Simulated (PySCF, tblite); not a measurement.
# C₆H₁₄BP: infrared bands, NMR shifts, electronic excitations and core binding energies in gas and solvents, part 2 of 3

tblite 0.8.0 and PySCF 2.14.0. Atoms count from 0. Earlier steps stand in the parts before.

### 6 Excited states and response: CAM-B3LYP/def2-SVPD

The job: settings as JSON, then the geometry in Å.

```
{"job": {"kind": "uv", "xc": "CAM-B3LYP", "basis": "def2-SVPD", "ip": true}, "charge": 0, "multiplicity": 1}
C     -2.485498    -0.596844     0.632191
B     -1.426753     0.184453    -0.233519
C     -1.612502     1.725266    -0.501337
P     -0.060625    -0.787648    -1.104718
C      0.595537    -2.071610     0.097518
C      1.674997    -1.082700     0.564463
C      1.641030    -0.101853    -0.623830
C      1.875918     1.361991    -0.338237
H     -2.183831    -0.457550     1.689028
H     -3.505439    -0.188238     0.548070
H     -2.517186    -1.683042     0.459506
H     -0.827587     2.211857    -1.096139
H     -2.579156     1.887084    -1.011516
H     -1.699834     2.257816     0.462860
H     -0.092537    -2.446222     0.868528
H      1.008429    -2.933735    -0.448290
H      2.665590    -1.520283     0.782322
H      1.331813    -0.557011     1.471552
H      2.337508    -0.440714    -1.410262
H      2.911146     1.525868     0.005385
H      1.725129     1.982747    -1.234853
H      1.198033     1.732644     0.446119
```

Method: TDDFT CAM-B3LYP/def2-SVPD, vertical, gas phase, core orbitals frozen in the response.

Standard output:

```text
coarse grid: 17912 points
cycle   1  E = -602.6824040719  dE =  8.001e-01  |g| = 3.820e-01  |ddm| = 7.199e+00
cycle   2  E = -602.7038956684  dE = -2.149e-02  |g| = 2.969e-01  |ddm| = 1.236e+00
cycle   3  E = -602.7268461127  dE = -2.295e-02  |g| = 3.519e-02  |ddm| = 5.161e-01
cycle   4  E = -602.7271981711  dE = -3.521e-04  |g| = 1.731e-02  |ddm| = 1.344e-01
cycle   5  E = -602.7272952808  dE = -9.711e-05  |g| = 2.347e-03  |ddm| = 6.169e-02
cycle   6  E = -602.7272973751  dE = -2.094e-06  |g| = 8.652e-04  |ddm| = 9.564e-03
final grid: 165592 points
cycle   7  E = -602.8207984536  dE = -5.050e-05  |g| = 4.043e-03  |ddm| = 1.197e-01
cycle   8  E = -602.8207997963  dE = -1.343e-06  |g| = 3.478e-03  |ddm| = 1.746e-02
cycle   9  E = -602.8208028196  dE = -3.023e-06  |g| = 2.705e-04  |ddm| = 5.668e-03
cycle  10  E = -602.8208028358  dE = -1.626e-08  |g| = 1.920e-04  |ddm| = 1.296e-03
cycle  11  E = -602.8208028462  dE = -1.031e-08  |g| = 2.228e-05  |ddm| = 5.115e-04
cycle  12  E = -602.8208028463  dE = -1.780e-10  |g| = 1.166e-05  |ddm| = 9.842e-05
converged SCF energy = -602.8208028463

Static polarisability (au): isotropic 112.550, principal 95.758 112.323 129.570

Singlet excitations
state   eV       nm        f      main configurations
  1   4.5325    273.5   0.09840   H->L 0.91
  2   5.3800    230.5   0.02741   H->L+2 0.80, H->L+5 0.09
  3   5.7646    215.1   0.04227   H-1->L 0.83
  4   6.0122    206.2   0.04986   H->L+1 0.90
  5   6.3009    196.8   0.00694   H-2->L 0.76, H-3->L 0.17
  6   6.6534    186.3   0.02710   H->L+3 0.69, H->L+5 0.18
  7   6.7396    184.0   0.05000   H->L+4 0.78
  8   7.0725    175.3   0.00655   H-1->L+2 0.33, H->L+5 0.24, H->L+3 0.12
  9   7.0862    175.0   0.00261   H-3->L 0.56, H-2->L 0.16
 10   7.1978    172.3   0.04416   H-1->L+2 0.41, H->L+5 0.21, H-3->L 0.10

Triplet excitations (Tamm-Dancoff, eV): 3.4232 4.5767 5.2146 5.8701
Vertical ionisation energy (delta-SCF) = 7.9747 eV
```

Run time: 3.1 min. Hardware: 1 thread of Arm Neoverse V2, shared host; peak memory 1.4 GiB.

Frontier orbitals and where they lie:

```csv
orbital,eV,atoms
HOMO−3,-10.60,"C0 17 %, B1 17 %, C2 17 %"
HOMO−2,-9.64,"C4 23 %, P3 20 %, C6 13 %"
HOMO−1,-9.09,"P3 24 %, B1 17 %, C6 16 %"
HOMO,-7.38,"P3 53 %, B1 14 %, C4 8 %"
LUMO,0.27,"B1 35 %, P3 20 %, C2 10 %"
LUMO+1,1.06,"B1 36 %, C0 8 %, H8 6 %"
LUMO+2,1.30,"P3 20 %, C4 12 %, C6 7 %"
```

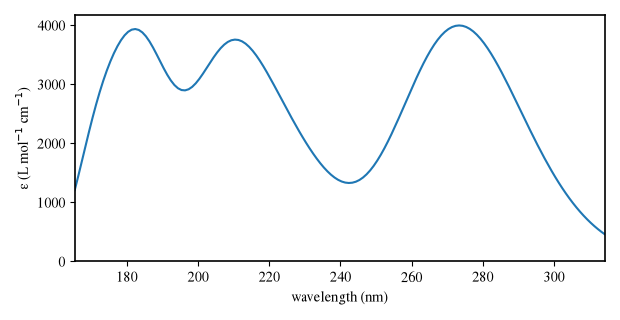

Absorption spectrum: each of the 10 states is a Gaussian band of 0.4 eV half-width at 1/e. Beyond the last state computed it falls off for lack of states.

Ground-state properties from the same run:

```csv
property,computed
dipole moment (D),1.37
polarisability (Å³),16.68
HOMO–LUMO gap (eV),7.66
−ε(HOMO) (eV),7.38
```

### 7 Nuclear shieldings: B3LYP/pcSseg-1

The job, as its differences from that of step 6:

```diff
@@ -1,2 +1,2 @@
-{"job": {"kind": "uv", "xc": "CAM-B3LYP", "basis": "def2-SVPD", "ip": true}, "charge": 0, "multiplicity": 1}
+{"job": {"kind": "nmr", "xc": "B3LYP", "basis": "pcSseg-1", "pop": false}, "charge": 0, "multiplicity": 1}
 C     -2.485498    -0.596844     0.632191
```

Level: GIAO B3LYP/pcSseg-1 NMR shielding, non-relativistic, gas phase.

Standard output:

```text
coarse grid: 17912 points
cycle   1  E = -603.0950968846  dE =  5.629e-01  |g| = 5.852e-01  |ddm| = 4.079e+00
cycle   2  E = -603.0496896096  dE =  4.541e-02  |g| = 7.164e-01  |ddm| = 1.175e+00
cycle   3  E = -603.1872399365  dE = -1.376e-01  |g| = 6.571e-02  |ddm| = 7.063e-01
cycle   4  E = -603.1882977051  dE = -1.058e-03  |g| = 3.032e-02  |ddm| = 1.327e-01
cycle   5  E = -603.1885411397  dE = -2.434e-04  |g| = 5.418e-03  |ddm| = 3.672e-02
cycle   6  E = -603.1885467217  dE = -5.582e-06  |g| = 2.681e-03  |ddm| = 9.119e-03
final grid: 165592 points
cycle   7  E = -603.2484465065  dE = -4.611e-05  |g| = 7.936e-03  |ddm| = 3.183e-02
cycle   8  E = -603.2484351108  dE =  1.140e-05  |g| = 1.020e-02  |ddm| = 1.631e-02
cycle   9  E = -603.2484626108  dE = -2.750e-05  |g| = 8.878e-04  |ddm| = 1.023e-02
cycle  10  E = -603.2484628394  dE = -2.287e-07  |g| = 2.119e-04  |ddm| = 1.479e-03
cycle  11  E = -603.2484628511  dE = -1.166e-08  |g| = 8.427e-05  |ddm| = 3.374e-04
cycle  12  E = -603.2484628529  dE = -1.829e-09  |g| = 2.201e-05  |ddm| = 1.234e-04
cycle  13  E = -603.2484628530  dE = -1.289e-10  |g| = 2.576e-06  |ddm| = 2.286e-05
converged SCF energy = -603.2484628530

GIAO shielding tensors (ppm)
atom      isotropic    diamagn.    paramagn.     s11        s22        s33       span
  0 C      164.963     251.316     -86.353    143.951    170.841    180.097     36.145
  1 B        4.735     193.405    -188.670    -77.022    -27.894    119.122    196.145
  2 C      164.953     250.669     -85.716    146.062    172.405    176.393     30.331
  3 P      261.841     969.575    -707.733    165.816    288.086    331.623    165.807
  4 C      156.455     255.182     -98.727    139.315    152.861    177.191     37.876
  5 C      136.008     251.400    -115.391    113.680    137.890    156.455     42.776
  6 C      136.203     254.420    -118.217    113.232    137.990    157.386     44.154
  7 C      154.385     246.281     -91.896    137.120    152.649    173.386     36.266
  8 H       30.774      31.213      -0.439     27.559     29.306     35.456      7.898
  9 H       30.265      29.111       1.153     26.351     28.891     35.552      9.201
 10 H       29.982      31.275      -1.294     25.693     30.633     33.619      7.926
 11 H       30.023      32.577      -2.554     25.708     30.517     33.845      8.136
 12 H       30.456      28.890       1.566     26.366     28.540     36.462     10.096
 13 H       30.440      30.589      -0.149     27.441     29.157     34.721      7.280
 14 H       29.426      32.842      -3.416     25.326     28.288     34.664      9.337
 15 H       29.112      31.487      -2.376     26.280     26.808     34.248      7.968
 16 H       28.872      30.540      -1.669     24.255     26.230     36.129     11.875
 17 H       29.509      33.337      -3.828     26.582     29.622     32.323      5.741
 18 H       28.429      32.507      -4.079     25.016     28.826     31.443      6.427
 19 H       30.030      28.593       1.437     25.733     27.640     36.716     10.983
 20 H       29.887      30.107      -0.220     26.624     27.369     35.666      9.042
 21 H       30.429      32.307      -1.878     26.858     30.498     33.932      7.074
```

It took 39 s on 1 thread of Arm Neoverse V2, shared host; peak memory 1.1 GiB.

This run: δ C5 43.2, C6 43.0, C7 24.9, C4 22.8, H18 2.95, H16 2.51 ppm.

### 8 Core holes by ΔSCF: SCAN, X2C

The job, as its differences from that of step 7:

```diff
@@ -1,2 +1,2 @@
-{"job": {"kind": "nmr", "xc": "B3LYP", "basis": "pcSseg-1", "pop": false}, "charge": 0, "multiplicity": 1}
+{"job": {"kind": "xps"}, "charge": 0, "multiplicity": 1}
 C     -2.485498    -0.596844     0.632191
```

Level: delta-SCF UKS SCAN, pcX-2 on the ionised atom, pcseg-1 elsewhere, spin-free X2C.

Standard output:

```text
ground state, core basis on atom 0 (C), 217 functions
  cycle   1  E = -603.78937888  |g| = 6.74e-01
  cycle   2  E = -603.69228846  |g| = 8.92e-01
  cycle   3  E = -603.91391296  |g| = 1.02e-01
  cycle   4  E = -603.91670365  |g| = 4.27e-02
  cycle   5  E = -603.91727517  |g| = 8.02e-03
  cycle   6  E = -603.91728790  |g| = 3.54e-03
  cycle   7  E = -603.91729301  |g| = 1.27e-03
  cycle   8  E = -603.91729303  |g| = 3.48e-04
  E(ground) = -603.95507102 Eh
hole in C 1s of atom 0
  cycle   1  E = -592.70061313  |g| = 1.50e+00
  cycle   2  E = -591.88868468  |g| = 1.82e+00
  cycle   3  E = -593.12604826  |g| = 4.73e-01
  cycle   4  E = -593.12605896  |g| = 4.44e-01
  cycle   5  E = -593.26597456  |g| = 7.11e-02
  cycle   6  E = -593.26861095  |g| = 3.59e-02
  cycle   7  E = -593.26935312  |g| = 1.07e-02
  cycle   8  E = -593.26941334  |g| = 4.48e-03
  cycle   9  E = -593.26942520  |g| = 1.37e-03
  cycle  10  E = -593.26942750  |g| = 7.60e-04
  cycle  11  E = -593.26942746  |g| = 4.68e-04
  E(ion) = -593.30595517 Eh   <S^2> = 0.7669   hole on atom = 1.000   binding energy = 289.777 eV
ground state, core basis on atom 1 (B), 217 functions
  cycle   1  E = -603.91105489  |g| = 5.20e-02
  cycle   2  E = -603.91045561  |g| = 5.09e-02
  cycle   3  E = -603.91111116  |g| = 2.52e-02
  cycle   4  E = -603.91132070  |g| = 6.61e-03
  cycle   5  E = -603.91133366  |g| = 7.98e-04
  cycle   6  E = -603.91133223  |g| = 2.62e-04
  E(ground) = -603.95046344 Eh
hole in B 1s of atom 1
  cycle   1  E = -596.31394210  |g| = 1.18e+00
  cycle   2  E = -594.48030068  |g| = 2.07e+00
  cycle   3  E = -596.56403353  |g| = 5.16e-01
  cycle   4  E = -596.55485811  |g| = 5.30e-01
  cycle   5  E = -596.75474892  |g| = 7.89e-02
  cycle   6  E = -596.75715074  |g| = 6.24e-02
  cycle   7  E = -596.75992336  |g| = 2.37e-02
  cycle   8  E = -596.76042124  |g| = 1.87e-02
  cycle   9  E = -596.76087075  |g| = 1.26e-02
  cycle  10  E = -596.76114745  |g| = 9.37e-03
  cycle  11  E = -596.76124188  |g| = 4.69e-03
  cycle  12  E = -596.76126117  |g| = 1.91e-03
  cycle  13  E = -596.76126609  |g| = 6.60e-04
  cycle  14  E = -596.76126812  |g| = 3.36e-04
  E(ion) = -596.80140774 Eh   <S^2> = 1.0364   hole on atom = 1.000   binding energy = 194.536 eV
ground state, core basis on atom 3 (P), 228 functions
  cycle   1  E = -604.03503092  |g| = 3.39e-01
  cycle   2  E = -604.03466182  |g| = 4.70e-02
  cycle   3  E = -604.03341081  |g| = 8.09e-02
  cycle   4  E = -604.03534582  |g| = 5.08e-03
  cycle   5  E = -604.03535024  |g| = 3.73e-03
  cycle   6  E = -604.03535166  |g| = 5.44e-04
  cycle   7  E = -604.03535244  |g| = 1.62e-04
  E(ground) = -604.04325494 Eh
hole in P 1s of atom 3
  cycle   1  E = -523.90326299  |g| = 4.72e+00
  cycle   2  E = -523.70064656  |g| = 2.35e+00
  cycle   3  E = -523.87229471  |g| = 1.31e+00
  cycle   4  E = -524.97045027  |g| = 4.10e-01
  cycle   5  E = -525.05333633  |g| = 1.91e-01
  cycle   6  E = -525.07227031  |g| = 5.51e-02
  cycle   7  E = -525.07378065  |g| = 1.89e-02
  cycle   8  E = -525.07393619  |g| = 1.04e-02
  cycle   9  E = -525.07399202  |g| = 2.45e-03
  cycle  10  E = -525.07399567  |g| = 6.63e-04
  cycle  11  E = -525.07399425  |g| = 2.95e-04
  E(ion) = -525.08185874 Eh   <S^2> = 0.7524   hole on atom = 1.000   binding energy = 2148.649 eV
hole in P 2p of atom 3
  cycle   1  E = -598.64053281  |g| = 1.40e+00
  cycle   2  E = -598.21799723  |g| = 1.44e+00
  cycle   3  E = -598.95326851  |g| = 3.87e-01
  cycle   4  E = -599.03940479  |g| = 1.42e-01
  cycle   5  E = -599.04774040  |g| = 7.57e-02
  cycle   6  E = -599.05061395  |g| = 2.05e-02
  cycle   7  E = -599.05078426  |g| = 1.06e-02
  cycle   8  E = -599.05084918  |g| = 2.01e-03
  cycle   9  E = -599.05085189  |g| = 1.22e-03
  cycle  10  E = -599.05085230  |g| = 5.00e-04
  cycle  11  E = -599.05085372  |g| = 2.20e-04
  E(ion) = -599.06922550 Eh   <S^2> = 0.7542   hole on atom = 1.002   binding energy = 135.350 eV
  2p3/2 = 135.119 eV   2p1/2 = 136.011 eV
ground state, core basis on atom 4 (C), 217 functions
  cycle   1  E = -603.91916505  |g| = 7.44e-02
  cycle   2  E = -603.91790311  |g| = 7.69e-02
  cycle   3  E = -603.91970328  |g| = 2.56e-02
  cycle   4  E = -603.91991294  |g| = 8.47e-03
  cycle   5  E = -603.91993595  |g| = 1.37e-03
  cycle   6  E = -603.91993723  |g| = 4.73e-04
  E(ground) = -603.95761341 Eh
hole in C 1s of atom 4
  cycle   1  E = -592.66899843  |g| = 1.52e+00
  cycle   2  E = -591.65775084  |g| = 2.02e+00
  cycle   3  E = -593.18556558  |g| = 3.89e-01
  cycle   4  E = -593.23822369  |g| = 1.87e-01
  cycle   5  E = -593.25747276  |g| = 6.32e-02
  cycle   6  E = -593.25960727  |g| = 1.34e-02
  cycle   7  E = -593.25971493  |g| = 7.10e-03
  cycle   8  E = -593.25975048  |g| = 2.65e-03
  cycle   9  E = -593.25975569  |g| = 1.33e-03
  cycle  10  E = -593.25975792  |g| = 8.09e-04
  cycle  11  E = -593.25975812  |g| = 2.41e-04
  E(ion) = -593.29635526 Eh   <S^2> = 0.7729   hole on atom = 1.000   binding energy = 290.108 eV
ground state, core basis on atom 5 (C), 217 functions
  cycle   1  E = -603.92005386  |g| = 5.84e-02
  cycle   2  E = -603.91995789  |g| = 2.65e-02
  cycle   3  E = -603.91995061  |g| = 2.63e-02
  cycle   4  E = -603.92013642  |g| = 4.47e-03
  cycle   5  E = -603.92014289  |g| = 4.54e-04
  E(ground) = -603.95758929 Eh
hole in C 1s of atom 5
  cycle   1  E = -592.66775143  |g| = 1.51e+00
  cycle   2  E = -591.73707164  |g| = 1.99e+00
  cycle   3  E = -593.18145510  |g| = 3.72e-01
  cycle   4  E = -593.22999547  |g| = 1.60e-01
  cycle   5  E = -593.24296244  |g| = 6.75e-02
  cycle   6  E = -593.24519579  |g| = 1.49e-02
  cycle   7  E = -593.24530562  |g| = 7.83e-03
  cycle   8  E = -593.24534790  |g| = 2.86e-03
  cycle   9  E = -593.24535293  |g| = 1.44e-03
  cycle  10  E = -593.24535602  |g| = 6.74e-04
  cycle  11  E = -593.24535580  |g| = 1.61e-04
  E(ion) = -593.28178625 Eh   <S^2> = 0.7713   hole on atom = 1.000   binding energy = 290.503 eV
ground state, core basis on atom 6 (C), 217 functions
  cycle   1  E = -603.92033945  |g| = 5.83e-02
  cycle   2  E = -603.92028629  |g| = 2.28e-02
  cycle   3  E = -603.92029114  |g| = 2.23e-02
  cycle   4  E = -603.92041409  |g| = 3.78e-03
  cycle   5  E = -603.92041568  |g| = 4.81e-04
  E(ground) = -603.95797753 Eh
hole in C 1s of atom 6
  cycle   1  E = -592.65912662  |g| = 1.52e+00
  cycle   2  E = -591.43795576  |g| = 2.16e+00
  cycle   3  E = -593.17738002  |g| = 4.00e-01
  cycle   4  E = -593.23503799  |g| = 1.83e-01
  cycle   5  E = -593.25287074  |g| = 6.61e-02
  cycle   6  E = -593.25533239  |g| = 1.38e-02
  cycle   7  E = -593.25544559  |g| = 7.71e-03
  cycle   8  E = -593.25548819  |g| = 2.89e-03
  cycle   9  E = -593.25549465  |g| = 1.55e-03
  cycle  10  E = -593.25549743  |g| = 7.66e-04
  cycle  11  E = -593.25549682  |g| = 3.20e-04
  E(ion) = -593.29233116 Eh   <S^2> = 0.7770   hole on atom = 1.000   binding energy = 290.227 eV
ground state, core basis on atom 7 (C), 217 functions
  cycle   1  E = -603.91766862  |g| = 5.73e-02
  cycle   2  E = -603.91761194  |g| = 2.15e-02
  cycle   3  E = -603.91759207  |g| = 2.29e-02
  cycle   4  E = -603.91772671  |g| = 4.40e-03
  cycle   5  E = -603.91773168  |g| = 2.33e-04
  E(ground) = -603.95543805 Eh
hole in C 1s of atom 7
  cycle   1  E = -592.67675831  |g| = 1.51e+00
  cycle   2  E = -591.68141496  |g| = 1.97e+00
  cycle   3  E = -593.15159339  |g| = 4.09e-01
  cycle   4  E = -593.20263591  |g| = 2.54e-01
  cycle   5  E = -593.24034847  |g| = 6.63e-02
  cycle   6  E = -593.24211569  |g| = 2.12e-02
  cycle   7  E = -593.24236364  |g| = 6.47e-03
  cycle   8  E = -593.24239141  |g| = 2.01e-03
  cycle   9  E = -593.24239541  |g| = 1.28e-03
  cycle  10  E = -593.24239789  |g| = 4.93e-04
  E(ion) = -593.27915297 Eh   <S^2> = 0.7682   hole on atom = 1.000   binding energy = 290.517 eV
```

Wall time 2.8 min (1 thread of Arm Neoverse V2, shared host); peak memory 0.63 GiB.

Binding energies by hole, beside the orbital energy of the ground state; the difference holds orbital relaxation and, for a density functional, its self-interaction error:

```csv
hole,stands for,environment,ΔSCF (eV; 2p as the shell's mean),−ε (eV),⟨S²⟩
C1s on C0,"C0, C2",methyl carbon bonded to B,289.78,272.9,0.767
B1s on B1,B1,"boron bonded to 2 C, P",194.54 (doubtful),179.8,1.036
P1s on P3,P3,"phosphorus bonded to 2 C, B, in a 4-membered ring",2148.65,2092.0,0.752
P2p on P3,P3,"phosphorus bonded to 2 C, B, in a 4-membered ring",135.42,125.0,0.754
C1s on C4,C4,sp3 CH2 bonded to P,290.11,273.8,0.773
C1s on C5,C5,sp3 CH2 in a ring,290.50,273.8,0.771
C1s on C6,C6,sp3 CH bonded to P,290.23,274.1,0.777
C1s on C7,C7,methyl carbon,290.52,273.5,0.768
```

Each hole run stands for the others of its class of like atoms.

Doubtful: the ion did not converge, its hole moved, or its ⟨S²⟩ is well above 0.75.

With the spin-orbit splitting: P3 2p3/2 135.12, 2p1/2 136.01 eV. The table gives each 2p level as the mean over the whole 2p shell (two parts 2p3/2, one part 2p1/2), which differs a little from the single hole in the log.

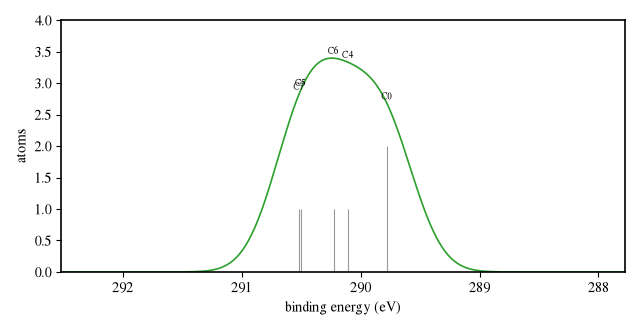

The C1s photoelectron lines, weighted by the number of atoms. Lines are broadened to a width of 0.60 eV (Gaussian).

### 9 NMR shieldings: PBE0/pcSseg-1 in methanol

The job, as its differences from that of step 8:

```diff
@@ -1,2 +1,2 @@
-{"job": {"kind": "xps"}, "charge": 0, "multiplicity": 1}
+{"job": {"kind": "nmr", "xc": "PBE0", "basis": "pcSseg-1", "solvent": "methanol", "pop": true}, "charge": 0, "multiplicity": 1}
 C     -2.485498    -0.596844     0.632191
```

Method: GIAO PBE0/pcSseg-1 NMR shielding, non-relativistic, IEF-PCM methanol.

Standard output:

```text
coarse grid: 17912 points
cycle   1  E = -602.6478038309  dE =  6.085e-01  |g| = 4.978e-01  |ddm| = 4.050e+00
cycle   2  E = -602.6360881832  dE =  1.172e-02  |g| = 5.475e-01  |ddm| = 9.452e-01
cycle   3  E = -602.7161191803  dE = -8.003e-02  |g| = 3.773e-02  |ddm| = 5.024e-01
cycle   4  E = -602.7163957293  dE = -2.765e-04  |g| = 2.367e-02  |ddm| = 7.418e-02
cycle   5  E = -602.7165330435  dE = -1.373e-04  |g| = 4.805e-03  |ddm| = 2.532e-02
cycle   6  E = -602.7165389218  dE = -5.878e-06  |g| = 1.684e-03  |ddm| = 7.586e-03
final grid: 165592 points
cycle   7  E = -602.7638346633  dE = -4.740e-05  |g| = 9.932e-03  |ddm| = 3.875e-02
cycle   8  E = -602.7638245481  dE =  1.012e-05  |g| = 1.176e-02  |ddm| = 1.868e-02
cycle   9  E = -602.7638610169  dE = -3.647e-05  |g| = 5.282e-04  |ddm| = 1.057e-02
cycle  10  E = -602.7638610748  dE = -5.788e-08  |g| = 2.527e-04  |ddm| = 8.173e-04
cycle  11  E = -602.7638610905  dE = -1.573e-08  |g| = 5.342e-05  |ddm| = 2.622e-04
cycle  12  E = -602.7638610913  dE = -8.054e-10  |g| = 1.244e-05  |ddm| = 8.845e-05
converged SCF energy = -602.7638610913

GIAO shielding tensors (ppm)
atom      isotropic    diamagn.    paramagn.     s11        s22        s33       span
  0 C      169.903     253.199     -83.296    147.571    176.238    185.900     38.329
  1 B        8.116     191.866    -183.750    -71.008    -27.810    123.167    194.174
  2 C      170.061     252.536     -82.475    149.740    177.398    183.045     33.305
  3 P      299.425     969.606    -670.181    213.323    318.251    366.701    153.378
  4 C      163.258     255.817     -92.558    145.590    159.869    184.316     38.726
  5 C      143.078     252.127    -109.049    120.112    145.659    163.462     43.350
  6 C      143.313     254.636    -111.323    117.979    146.774    165.186     47.207
  7 C      161.121     247.191     -86.070    144.890    159.049    179.423     34.533
  8 H       30.440      30.767      -0.327     26.998     28.745     35.577      8.579
  9 H       30.100      29.055       1.046     25.973     28.647     35.681      9.708
 10 H       29.791      31.146      -1.354     25.313     30.441     33.620      8.307
 11 H       29.822      32.315      -2.493     25.326     30.308     33.830      8.504
 12 H       30.316      28.808       1.508     26.015     28.253     36.680     10.666
 13 H       30.145      30.263      -0.118     26.945     28.665     34.824      7.878
 14 H       29.176      32.402      -3.226     24.861     27.790     34.876     10.015
 15 H       28.860      31.684      -2.824     25.873     26.340     34.367      8.494
 16 H       28.788      30.763      -1.975     24.016     25.957     36.392     12.376
 17 H       29.198      32.512      -3.314     26.303     29.100     32.191      5.888
 18 H       28.121      32.679      -4.558     24.526     28.372     31.465      6.939
 19 H       29.880      28.570       1.310     25.385     27.295     36.959     11.575
 20 H       29.770      29.872      -0.102     26.373     27.029     35.906      9.533
 21 H       30.243      31.554      -1.311     26.437     30.221     34.072      7.635
```

It took 42 s on 1 thread of Arm Neoverse V2, shared host; peak memory 1.3 GiB.

Key values: δ C5 42.4, C6 42.2, C7 24.3, C4 22.2, H18 3.12, H16 2.45 ppm.

(Continued in part 3 of 3.)
